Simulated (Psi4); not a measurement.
# BiH2I (SMILES [H][Bi]([H])[I]): HF-D4/def2-SVP (core potential)

Aim: the adiabatic ionisation energy of BiH2I at HF-D4/def2-SVP (core potential), from 2 runs. 

Program for the calculation: Psi4 1.11.

### Step 1. The system as given

The species is BiH2I (4 atoms), meant as a singlet with charge 0. SMILES: `[H][Bi]([H])[I]`. The shape comes from GFN2-xTB, which is rough for such elements, and wasn't checked as a minimum. The run starts from this shape.

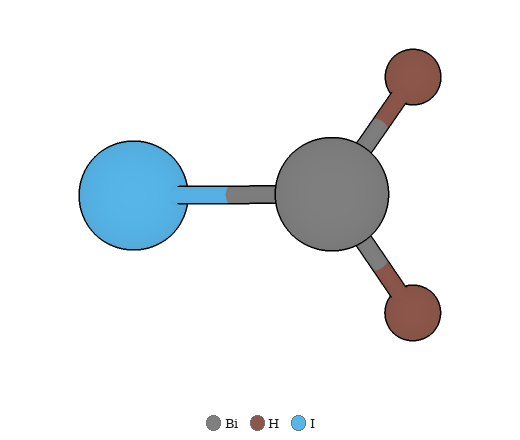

The structure, seen from a chosen angle (bismuth grey, hydrogen brown, iodine blue).

### Step 2. A structure relaxation at HF-D4/def2-SVP (core potential)

Contents of job.py:

```python
import psi4

psi4.set_memory('1600 MB')
psi4.set_num_threads(1)
psi4.set_output_file('psi4.out', False)

geom = psi4.geometry("""
0 1
Bi     0.105080     0.193100     0.908570
H      1.547000     0.163960    -0.138400
H     -0.581830     1.441330    -0.163060
I     -1.070240    -1.798390    -0.607110
""")

options = {'basis': 'def2-SVP', 'scf_type': 'direct', 'geom_maxiter': 60, 'g_convergence': 'cfour'}
psi4.set_options(options)

e_tot, wfn = psi4.optimize("hf-d4", return_wfn=True)
print(f'total energy {e_tot:.8f} hartree = {e_tot * 27.211386:.5f} eV')
print(geom.to_string(dtype='xyz', units='Angstrom'))
```

Launch:

```
python job.py
```

psi4.out:

```text
Psi4 1.11 release

gradient() will perform analytic gradient computation.

   => Loading Basis Set <=

    Name: DEF2-SVP
    Role: ORBITAL
    Keyword: BASIS

    !!!  WARNING: ECP capability is in beta. Please check occupations closely.  !!!

   => HF-D4(BJ,EEQ)ATM: Empirical Dispersion <=

        a1 =       0.449592
        a2 =       3.357436
       alp =      16.000000
        s6 =       1.000000
        s8 =       1.616798
        s9 =       1.000000
        ga =       3.000000
        gc =       2.000000
        wf =       6.000000

         ---------------------------------------------------------
                                   SCF
                              RHF Reference
                        1 Threads,   1525 MiB Core
         ---------------------------------------------------------

  ==> Geometry <==

    Molecular point group: c1
    Full point group: C1

    Geometry (in Angstrom), charge = 0, multiplicity = 1:

       Center              X                  Y                   Z               Mass
    ------------   -----------------  -----------------  -----------------  -----------------
         BI           0.439160157162     0.744302957963     0.575559183721   208.980399100000
         H            1.881080157162     0.715162957963    -0.471410816279     1.007825032230
         H           -0.247749842838     1.992532957963    -0.496070816279     1.007825032230
         I           -0.736159842838    -1.247187042037    -0.940120816279   126.904471900000

  Running in c1 symmetry.

  Rotational constants: A =      2.64580  B =      0.02768  C =      0.02767 [cm^-1]
  Rotational constants: A =  79319.20801  B =    829.86601  C =    829.64934 [MHz]
  Nuclear repulsion =  131.923837751968080

  Charge       = 0
  Multiplicity = 1
  Electrons    = 50
  Nalpha       = 25
  Nbeta        = 25

  ==> Algorithm <==

  SCF Algorithm Type is DIRECT.
  DIIS enabled.
  MOM disabled.
  Fractional occupation disabled.
  Guess Type is SAD.
  Energy threshold   = 1.00e-08
  Density threshold  = 1.00e-08
  Integral threshold = 1.00e-12

  ==> Primary Basis <==

  Basis Set: DEF2-SVP
    Blend: DEF2-SVP
    Number of shells: 26
    Number of basis functions: 62
    Number of Cartesian functions: 66
    Spherical Harmonics?: true
    Max angular momentum: 2

  Core potential: DEF2-SVP
    Number of shells: 8
    Number of ECP primitives: 47
    Number of ECP core electrons: 88
    Max angular momentum: 3

   => Loading Basis Set <=

    Name: (DEF2-SVP AUX)
    Role: JKFIT
    Keyword: DF_BASIS_SCF

  Starting with a DF guess...

  ==> Integral Setup <==

  DFHelper Memory: AOs need 0.017 GiB; user supplied 1.118 GiB.
  SCF_SUBTYPE=INCORE selected. In-core MEM_DF algorithm will be used.
  Using in-core AOs.

  ==> MemDFJK: Density-Fitted J/K Matrices <==

    J tasked:                   Yes
    K tasked:                   Yes
    wK tasked:                   No
    Memory [MiB]:              1144
    Algorithm:                 Core
    Schwarz Cutoff:           1E-12
    Mask sparsity (%):       0.6243
    Fitting Condition:        1E-10

   => Auxiliary Basis Set <=

  Basis Set: (DEF2-SVP AUX)
    Blend: DEF2-UNIVERSAL-JKFIT
    Number of shells: 111
    Number of basis functions: 505
    Number of Cartesian functions: 710
    Spherical Harmonics?: true
    Max angular momentum: 6

  Minimum eigenvalue in the overlap matrix is 1.3365596067E-02.
  Reciprocal condition number of the overlap matrix is 3.5141788165E-03.
    Using symmetric orthogonalization.

  ==> Pre-Iterations <==

  SCF Guess: Superposition of Atomic Densities via on-the-fly atomic UHF (no occupation information).

   -------------------------
    Irrep   Nso     Nmo
   -------------------------
     A         62      62
   -------------------------
    Total      62      62
   -------------------------

  ==> Iterations <==

                           Total Energy        Delta E     RMS |[F,P]|

   @DF-RHF iter SAD:  -505.78588763307943   -5.05786e+02   0.00000e+00
   @DF-RHF iter   1:  -511.26276785331493   -5.47688e+00   6.98467e-03 ADIIS/DIIS
   @DF-RHF iter   2:  -511.37423731206144   -1.11469e-01   3.12742e-03 ADIIS/DIIS
   @DF-RHF iter   3:  -511.39097576435097   -1.67385e-02   3.79310e-04 ADIIS/DIIS
   @DF-RHF iter   4:  -511.39186830534214   -8.92541e-04   1.27381e-04 ADIIS/DIIS
   @DF-RHF iter   5:  -511.39200628927580   -1.37984e-04   4.76722e-05 DIIS
   @DF-RHF iter   6:  -511.39202948802415   -2.31987e-05   1.53613e-05 DIIS
   @DF-RHF iter   7:  -511.39203226441867   -2.77639e-06   4.99291e-06 DIIS
   @DF-RHF iter   8:  -511.39203257980824   -3.15390e-07   1.51488e-06 DIIS
   @DF-RHF iter   9:  -511.39203261200720   -3.21990e-08   3.25722e-07 DIIS
   @DF-RHF iter  10:  -511.39203261323195   -1.22475e-09   5.87598e-08 DIIS
   @DF-RHF iter  11:  -511.39203261326725   -3.52998e-11   1.65637e-08 DIIS
   @DF-RHF iter  12:  -511.39203261326958   -2.33058e-12   4.40654e-09 DIIS

  DF guess converged.

  ==> DirectJK: Integral-Direct J/K Matrices <==

    J tasked:                  Yes
    K tasked:                  Yes
    wK tasked:                  No
    Integrals threads:           1
    Screening Type:           CSAM
    Screening Cutoff:        1E-12
    Incremental Fock:           No

   @RHF iter  13:  -511.39207471124786   -5.11392e+02   1.12009e-06 DIIS
   @RHF iter  14:  -511.39207471443808   -3.19022e-09   2.10107e-07 DIIS
   @RHF iter  15:  -511.39207471460446   -1.66381e-10   7.33686e-08 DIIS
   @RHF iter  16:  -511.39207471462117   -1.67120e-11   1.61458e-08 DIIS
   @RHF iter  17:  -511.39207471462305   -1.87583e-12   3.68815e-09 DIIS
  Energy and wave function converged.

[... 23 lines left out ...]
    Final Occupation by Irrep:
[... 11 lines left out ...]
    Two-Electron Energy =                 511.7776363959957280
[... 17 lines left out ...]
 Dipole Z            :         22.1786147          -21.2266148            0.9519999
[... 104 lines left out ...]
	  Convergence Criteria              o             o    1.00e-04 *             o             o~
[... 122 lines left out ...]
   @DF-RHF iter   1:  -511.39289815121163   -1.07600e-02   2.77630e-04 ADIIS/DIIS
[... 3 lines left out ...]
   @DF-RHF iter   5:  -511.39315117543418   -4.93918e-07   2.50162e-06 DIIS
[... 3 lines left out ...]
   @DF-RHF iter   9:  -511.39315129567785   -2.36469e-11   1.44316e-08 DIIS
[... 15 lines left out ...]
   @RHF iter  12:  -511.39319399109252   -3.06750e-09   2.07701e-07 DIIS
[... 3 lines left out ...]
  Energy and wave function converged.
[... 14 lines left out ...]
    One-Electron Energy =               -1142.8887403960229676
[... 17 lines left out ...]
 Dipole Y            :         24.1713601          -23.1173133            1.0540468
[... 87 lines left out ...]
	   Step    Total Energy     Delta E     Max Force     RMS Force      Max Disp      RMS Disp
[... 72 lines left out ...]
   @DF-RHF iter   1:  -511.39389734069812    8.51120e-03   9.68188e-05 DIIS
[... 3 lines left out ...]
   @DF-RHF iter   5:  -511.39392717814934   -1.94230e-08   4.07181e-07 DIIS
[... 3 lines left out ...]
   @DF-RHF iter   9:  -511.39392718055643   -1.87583e-12   4.45683e-09 DIIS
[... 15 lines left out ...]
   @RHF iter  12:  -511.39397010853679   -1.59503e-10   7.26102e-08 DIIS
[... 6 lines left out ...]
    Final Occupation by Irrep:
[... 11 lines left out ...]
    Two-Electron Energy =                 507.6935071818884921
[... 17 lines left out ...]
 Dipole Z            :         22.0805983          -21.0929332            0.9876651
[... 88 lines left out ...]
	  Convergence Criteria              o             o    1.00e-04 *             o             o
[... 82 lines left out ...]
   @DF-RHF iter   2:  -511.39400181815500   -2.76647e-06   1.11056e-05 DIIS
[... 3 lines left out ...]
   @DF-RHF iter   6:  -511.39400234809932   -2.48366e-09   1.04988e-07 DIIS
[... 4 lines left out ...]
  DF guess converged.
[... 14 lines left out ...]
   @RHF iter  13:  -511.39404498937279   -1.65414e-11   1.59672e-08 DIIS
[... 11 lines left out ...]
  @RHF Final Energy:  -511.39404498937449
[... 6 lines left out ...]
    Total Energy =                       -511.3940449893744926
[... 96 lines left out ...]
	                                 ==> Convergence Check <==
[... 76 lines left out ...]
                           Total Energy        Delta E     RMS |[F,P]|
[... 4 lines left out ...]
   @DF-RHF iter   3:  -511.39405260497279   -4.97570e-07   4.02046e-06 DIIS
[... 3 lines left out ...]
   @DF-RHF iter   7:  -511.39405286094598   -1.70530e-11   1.49394e-08 DIIS
[... 15 lines left out ...]
   @RHF iter  10:  -511.39409545476065   -3.16243e-09   2.09569e-07 DIIS
[... 3 lines left out ...]
  Energy and wave function converged.
[... 14 lines left out ...]
    One-Electron Energy =               -1147.9273118662695197
[... 17 lines left out ...]
 Dipole Y            :         23.5039485          -22.5584663            0.9454821
[... 87 lines left out ...]
	   Step    Total Energy     Delta E     Max Force     RMS Force      Max Disp      RMS Disp
[... 72 lines left out ...]
   @DF-RHF iter   1:  -511.39405939892964    3.33747e-04   8.96109e-06 DIIS
[... 3 lines left out ...]
   @DF-RHF iter   5:  -511.39405996979002   -5.86607e-09   1.80533e-07 DIIS
[... 4 lines left out ...]
  DF guess converged.
[... 11 lines left out ...]
   @RHF iter   9:  -511.39410237136605   -5.11394e+02   1.12204e-06 DIIS
   @RHF iter  10:  -511.39410237454075   -3.17470e-09   2.10065e-07 DIIS
   @RHF iter  11:  -511.39410237470315   -1.62402e-10   7.26823e-08 DIIS
   @RHF iter  12:  -511.39410237471964   -1.64846e-11   1.61025e-08 DIIS
   @RHF iter  13:  -511.39410237472146   -1.81899e-12   3.95718e-09 DIIS
  Energy and wave function converged.

  ==> Post-Iterations <==

    Orbital Energies [Eh]
    ---------------------

    Doubly Occupied:

       1A     -7.713683     2A     -6.728396     3A     -5.568532
       4A     -5.558758     5A     -5.558498     6A     -4.309728
       7A     -4.305245     8A     -4.301176     9A     -2.263122
[... 4 lines of this table left out ...]
      22A     -0.432519    23A     -0.383649    24A     -0.356313
      25A     -0.345207

    Virtual:

      26A      0.022846    27A      0.090850    28A      0.117638
      29A      0.346984    30A      0.376851    31A      0.387034
      32A      0.414820    33A      0.421409    34A      0.436871
[... 8 lines of this table left out ...]
      59A     21.665429    60A     21.696657    61A     54.824609
      62A     56.515575

    Final Occupation by Irrep:
              A
    DOCC [    25 ]
    NA   [    25 ]
    NB   [    25 ]

  @RHF Final Energy:  -511.39410237472146

   => Energetics <=

    Nuclear Repulsion Energy =            128.4559605230063255
    One-Electron Energy =               -1148.1470139264486079
    Two-Electron Energy =                 508.3073632727711129
    Total Energy =                       -511.3941023747214558

Computation Completed

Properties will be evaluated at   0.000000,   0.000000,   0.000000 [a0]

Properties computed using the SCF density matrix

 Multipole Moments:

 ------------------------------------------------------------------------------------
     Multipole            Electronic (a.u.)      Nuclear  (a.u.)        Total (a.u.)
 ------------------------------------------------------------------------------------

 L = 1.  Multiply by 2.5417464519 to convert [e a0] to [Debye]
 Dipole X            :         13.8022939          -13.2524300            0.5498639
 Dipole Y            :         23.4516234          -22.5156792            0.9359442
 Dipole Z            :         21.7053588          -20.7506984            0.9546604
 Magnitude           :                                                    1.4455858

 ------------------------------------------------------------------------------------

	total time  =          1 seconds =       0.02 minutes

         ------------------------------------------------------------
                                   SCF GRAD
         ------------------------------------------------------------

  ==> Geometry <==

    Molecular point group: c1
    Full point group: C1

    Geometry (in Angstrom), charge = 0, multiplicity = 1:

       Center              X                  Y                   Z               Mass
    ------------   -----------------  -----------------  -----------------  -----------------
         BI           0.461067536309     0.780311322322     0.566205210486   208.980399100000
         H            1.938889016283     0.759450282200    -0.419938866241     1.007825032230
         H           -0.236771883317     2.063607614116    -0.445362679067     1.007825032230
         I           -0.772782176514    -1.307400105705    -0.925528600715   126.904471900000

  Nuclear repulsion =  128.455960523006326

  ==> DirectJKGrad: Integral-Direct SCF Gradients <==

    Gradient:                    1
    J tasked:                  Yes
    K tasked:                  Yes
    wK tasked:                  No
    Integrals threads:           1
    Schwarz Cutoff:          1E-12

  -Total Gradient:
     Atom            X                  Y                   Z
    ------   -----------------  -----------------  -----------------
       1       -0.000009475155    -0.000035796154     0.000049570596
       2        0.000016923135    -0.000031128201    -0.000025080849
       3       -0.000040467999     0.000013721496    -0.000033874666
       4        0.000033020019     0.000053202859     0.000009384919

	total time  =          3 seconds =       0.05 minutes

    			-----------------------------------------

    			 OPTKING 3.0: for geometry optimizations

    			        with contributions from

    			-----------------------------------------

	                            ===> Fragment 1 <==

	 Z (Atomic Numbers)          Masses                          Geom
	      83.000000            208.980399         0.87129137  1.47457469  1.06997278
	       1.000000             1.007825          3.66396923  1.43515304 -0.79356945
	       1.000000             1.007825         -0.44743401  3.89965322 -0.84161349
	      53.000000            126.904472        -1.46034667 -2.47062814 -1.74899558

	 - Coordinate -           - BOHR/RAD -       - ANG/DEG -
	 R(1,2)           =         3.357587           1.776759
	 R(1,3)           =         3.357708           1.776823
	 R(1,4)           =         5.380311           2.847138
[... 5 lines of this table left out ...]
	 O(4,1,2,3)       =        -1.483473         -84.996732

	        --- Internal Coordinate Step in ANG or DEG, aJ/ANG or AJ/DEG ---
	-------------------------------------------------------------------------------
	           Coordinate      Previous         Force          Change          New
	           ----------      --------        ------          ------        ------
	               R(1,2)       1.77676       -0.00023       -0.00015       1.77661
	               R(1,3)       1.77682       -0.00037       -0.00025       1.77657
	               R(1,4)       2.84714        0.00048        0.00029       2.84742
[... 5 lines of this table left out ...]
	           O(4,1,2,3)     -84.99673        0.00000        0.04081     -84.95592
	-------------------------------------------------------------------------------

	                                 ==> Convergence Check <==

	Measures of convergence in internal coordinates in au.

	Criteria marked as inactive (o), active & met (*), and active & unmet ( ).

	----------------------------------------------------------------------------------------------
	   Step    Total Energy     Delta E     Max Force     RMS Force      Max Disp      RMS Disp
	----------------------------------------------------------------------------------------------
	  Convergence Criteria              o             o    1.00e-04 *             o             o
	----------------------------------------------------------------------------------------------
	     6    -511.39410237   -6.92e-06 o    5.82e-05 o    4.23e-05 *    7.12e-04 o    4.73e-04 o  ~
	----------------------------------------------------------------------------------------------

Next Geometry in Ang
	Fragment 1 (Ang)

	   Bi   0.4609788806   0.7802040939   0.5659324949
	    H   1.9388931569   0.7599429146  -0.4198137265
	    H  -0.2363375828   2.0637642296  -0.4452217653
	    I  -0.7731319619  -1.3079421251  -0.9255219386

    Final optimized geometry and variables:
    Molecular point group: c1
    Full point group: C1

    Geometry (in Angstrom), charge = 0, multiplicity = 1:

    BI           0.461067536309     0.780311322322     0.566205210486
    H            1.938889016283     0.759450282200    -0.419938866241
    H           -0.236771883317     2.063607614116    -0.445362679067
    I           -0.772782176514    -1.307400105705    -0.925528600715

[set-up sections that repeat, and orbital energies of the middle runs, are left out above]
```

On the terminal:

```text
Optimizer: Optimization complete!
total energy -511.39410237 hartree = -13915.74232 eV
4
0 1 BiH2I
Bi                    0.461067536309     0.780311322322     0.566205210486
H                     1.938889016283     0.759450282200    -0.419938866241
H                    -0.236771883317     2.063607614116    -0.445362679067
I                    -0.772782176514    -1.307400105705    -0.925528600715
```

Run time: 28 s. Hardware: 1 thread of INTEL XEON PLATINUM 8581C at 2.10GHz (Emerald Rapids), shared host; peak memory 0.25 GiB.

Step by step:

| step | energy from the first frame kept (eV) | largest force (eV/Å) |
| --- | --- | --- |
| 0 | 0.0000 | 0.9258 |
| 1 | -0.0305 | 0.6477 |
| 2 | -0.0516 | 0.2425 |
| 3 | -0.0536 | 0.1191 |
| 4 | -0.0550 | 0.0465 |
| 5 | -0.0552 | 0.0033 |

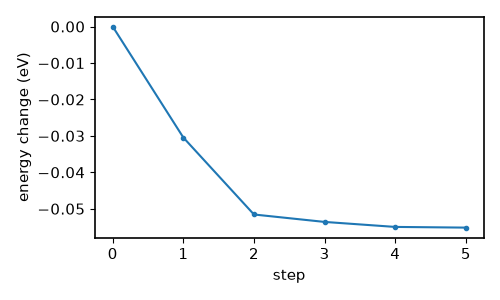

Energy along the run.

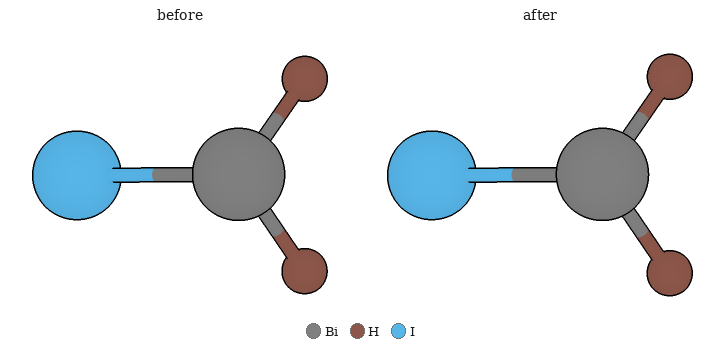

Before and after, at one scale.

After the run. Bond lengths: Bi1–I4 2.847 Å, Bi1–H2 1.777 Å, Bi1–H3 1.777 Å. Angles: H2–Bi1–I4 93.5°, H3–Bi1–I4 93.5°, H2–Bi1–H3 91.1°.

(Part 1 of 2 ends here.)
